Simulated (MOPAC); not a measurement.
# C2H3ClFGa (SMILES F/C(Cl)=[CH]\[GaH2]) at PM6-D3

What is the energy difference between two shapes of C2H3ClFGa at PM6-D3? 

The results are computed with MOPAC 23.2.5.

7 further runs of the same task are left out: 2 that didn't finish, 5 set aside as unsound or not needed.

### Step 1. The system as given

The species is C2H3ClFGa (8 atoms), meant as a singlet with charge 0. As SMILES, `F/C(Cl)=[CH]\[GaH2]`. Geometry: a GFN2-xTB relaxation, a rough one for these elements and not checked as a minimum.

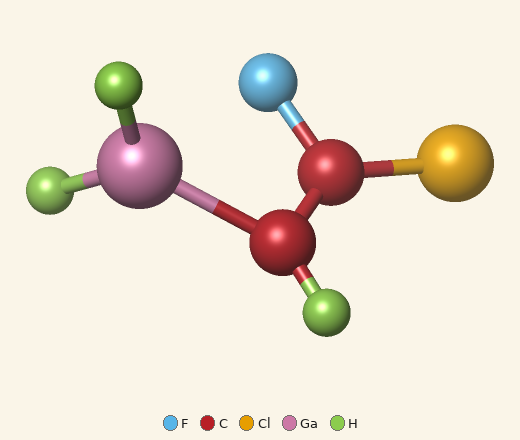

Viewed from a chosen angle; fluorine blue, carbon red, chlorine amber, gallium pink, hydrogen green.

### Step 2. The polarisability at PM6-D3

mol.xyz

```xyz
8
PM6-D3 polarizability
F      1.021280    -1.019940    -0.226630
C      0.820290    -0.066610     0.803920
Cl     2.045470    -0.193820     1.977520
C     -0.237210     0.703560     0.655700
Ga    -0.890500    -0.097010    -1.094150
H     -0.442400     1.448300     1.410010
H     -0.421810     0.509500    -2.447290
H     -1.895130    -1.283980    -1.079090
```

c2h3clfga.mop

```
STATIC 1SCF PM6-D3 AUX(PRECISION=9) THREADS=1
PM6-D3 polarizability

F   1.02128 1 -1.01994 1 -0.22663 1
C   0.82029 1 -0.06661 1  0.80392 1
Cl  2.04547 1 -0.19382 1  1.97752 1
C  -0.23721 1  0.70356 1  0.65570 1
Ga -0.89050 1 -0.09701 1 -1.09415 1
H  -0.44240 1  1.44830 1  1.41001 1
H  -0.42181 1  0.50950 1 -2.44729 1
H  -1.89513 1 -1.28398 1 -1.07909 1
```

Command:

```console
$ obabel mol.xyz -omop -xk "STATIC 1SCF PM6-D3 AUX(PRECISION=9) THREADS=1" -O c2h3clfga.mop
$ mopac c2h3clfga.mop
```

c2h3clfga.out:

```text
MOPAC v23.2.5
PM6-D3 CALCULATION RESULTS
[...]
           Empirical Formula: C2 H3 F Cl Ga  =     8 atoms
      MOLECULAR POINT GROUP   :   Cs
[...]
     SCF FIELD WAS ACHIEVED
[...]
          FINAL HEAT OF FORMATION =        -23.37982 KCAL/MOL =     -97.82115 KJ/MOL
          COSMO AREA              =        127.70 SQUARE ANGSTROMS
          COSMO VOLUME            =        115.15 CUBIC ANGSTROMS
          IONIZATION POTENTIAL    =         10.277155 EV
          HOMO LUMO ENERGIES (EV) =        -10.277 -0.585
          NO. OF FILLED LEVELS    =         14
          MOLECULAR WEIGHT        =        151.2321         POINT GROUP:  Cs
[...]
              NET ATOMIC CHARGES AND DIPOLE CONTRIBUTIONS
  ATOM NO.   TYPE          CHARGE      No. of ELECS.   s-Pop       p-Pop       d-Pop
    1          F          -0.169398        7.1694     1.97272     5.19668
    2          C           0.138786        3.8612     1.13751     2.72371
    3         Cl          -0.028087        7.0281     1.98914     5.03220     0.00674
    4          C          -0.248134        4.2481     1.15349     3.09465
    5         Ga          -0.184317        3.1843     1.32147     1.86285
    6          H           0.190948        0.8091     0.80905
    7          H           0.149985        0.8500     0.85001
    8          H           0.150218        0.8498     0.84978
 DIPOLE           X         Y         Z       TOTAL
 POINT-CHG.    -1.566     0.828    -0.608     1.873
 HYBRID         0.732    -0.226     0.499     0.914
 SUM           -0.834     0.602    -0.109     1.035
[...]
          CARTESIAN COORDINATES
    NO.       ATOM         X         Y         Z
     1         F        0.3901   -1.1326   -0.0030
     2         C        0.9654    0.1637   -0.0015
     3        Cl        2.6636    0.0595    0.0014
     4         C        0.1034    1.1588   -0.0033
     5        Ga       -1.5866    0.0302    0.0009
     6         H        0.4829    2.1696   -0.0013
     7         H       -2.2516   -0.3755   -1.3451
     8         H       -2.2399   -0.3866    1.3491
 ENERGY OF "REORIENTED" SYSTEM WITHOUT FIELD:      -23.37982 Kcal/mol
[...]
 * JOB ENDED NORMALLY *
[...]
```

It took 0.18 s on 1 thread of Arm Neoverse N1, shared host.

### Step 3. The distorted shape

mol.xyz

```xyz
8

F      0.997226    -1.009146    -0.382419
C      0.877631    -0.157607     0.743361
Cl     1.965487    -0.222345     1.989411
C     -0.286825     0.658705     0.566792
Ga    -0.906853    -0.152533    -1.182361
H     -0.286882     1.460278     1.393312
H     -0.390104     0.493959    -2.378667
H     -1.849774    -1.284899    -0.992789
```

mol.mop

```
PM6-D3 STATIC 1SCF AUX(PRECISION=6) T=10M THREADS=1
mol.xyz

F   0.99723 1 -1.00915 1 -0.38242 1
C   0.87763 1 -0.15761 1  0.74336 1
Cl  1.96549 1 -0.22234 1  1.98941 1
C  -0.28682 1  0.65870 1  0.56679 1
Ga -0.90685 1 -0.15253 1 -1.18236 1
H  -0.28688 1  1.46028 1  1.39331 1
H  -0.39010 1  0.49396 1 -2.37867 1
H  -1.84977 1 -1.28490 1 -0.99279 1
```

Command:

```console
$ obabel mol.xyz -omop -xk "PM6-D3 STATIC 1SCF AUX(PRECISION=6) T=10M THREADS=1" -O mol.mop
$ mopac mol.mop
```

mol.out:

```text
MOPAC v23.2.5
PM6-D3 CALCULATION RESULTS
[...]
           Empirical Formula: C2 H3 F Cl Ga  =     8 atoms
      MOLECULAR POINT GROUP   :   C1
[...]
     SCF FIELD WAS ACHIEVED
[...]
          FINAL HEAT OF FORMATION =        -12.09192 KCAL/MOL =     -50.59261 KJ/MOL
          COSMO AREA              =        127.25 SQUARE ANGSTROMS
          COSMO VOLUME            =        115.22 CUBIC ANGSTROMS
          IONIZATION POTENTIAL    =          9.665024 EV
          HOMO LUMO ENERGIES (EV) =         -9.665 -0.549
          NO. OF FILLED LEVELS    =         14
          MOLECULAR WEIGHT        =        151.2321         POINT GROUP:  C1
[...]
              NET ATOMIC CHARGES AND DIPOLE CONTRIBUTIONS
  ATOM NO.   TYPE          CHARGE      No. of ELECS.   s-Pop       p-Pop       d-Pop
    1          F          -0.158263        7.1583     1.97056     5.18771
    2          C           0.029094        3.9709     1.16274     2.80817
    3         Cl           0.013543        6.9865     1.98722     4.99238     0.00686
    4          C          -0.195524        4.1955     1.21494     2.98058
    5         Ga          -0.167907        3.1679     1.30434     1.86357
    6          H           0.180590        0.8194     0.81941
    7          H           0.149319        0.8507     0.85068
    8          H           0.149149        0.8509     0.85085
 DIPOLE           X         Y         Z       TOTAL
 POINT-CHG.    -1.361     0.935    -0.263     1.672
 HYBRID         0.886    -0.303     0.506     1.064
 SUM           -0.475     0.632     0.242     0.827
[...]
          CARTESIAN COORDINATES
    NO.       ATOM         X         Y         Z
     1         F        0.2997   -1.1463   -0.0414
     2         C        1.0327    0.0658   -0.0276
     3        Cl        2.6873    0.0691    0.0248
     4         C        0.1007    1.1541   -0.0473
     5        Ga       -1.5923    0.0440    0.0129
     6         H        0.6948    2.1273   -0.2067
     7         H       -2.1369   -0.3198   -1.2860
     8         H       -2.0685   -0.2101    1.3971
 ENERGY OF "REORIENTED" SYSTEM WITHOUT FIELD:      -12.09193 Kcal/mol
[...]
 * JOB ENDED NORMALLY *
[...]
```

Run time: 0.18 s. Hardware: 1 thread of Arm Neoverse N1, shared host.

### Step 4. Outcome

Level: PM6-D3.

| quantity | value |
| --- | --- |
| first shape: dipole moment | 1.03 D |
| first shape: HOMO energy | -10.28 eV |
| first shape: LUMO energy | -0.58 eV |
| first shape: HOMO–LUMO gap | 9.69 eV |
| first shape: heat of formation | -23.4 kcal/mol |
| distorted shape: dipole moment | 0.83 D |
| distorted shape: HOMO energy | -9.66 eV |
| distorted shape: LUMO energy | -0.55 eV |
| distorted shape: HOMO–LUMO gap | 9.12 eV |
| distorted shape: heat of formation | -12.1 kcal/mol |
| energy change with the atoms displaced | 0.489 eV |

**Reading.** With the atoms displaced the energy rises by 0.49 eV (47.2 kJ/mol). The first shape isn't relaxed at this level, so the change isn't measured from a minimum.
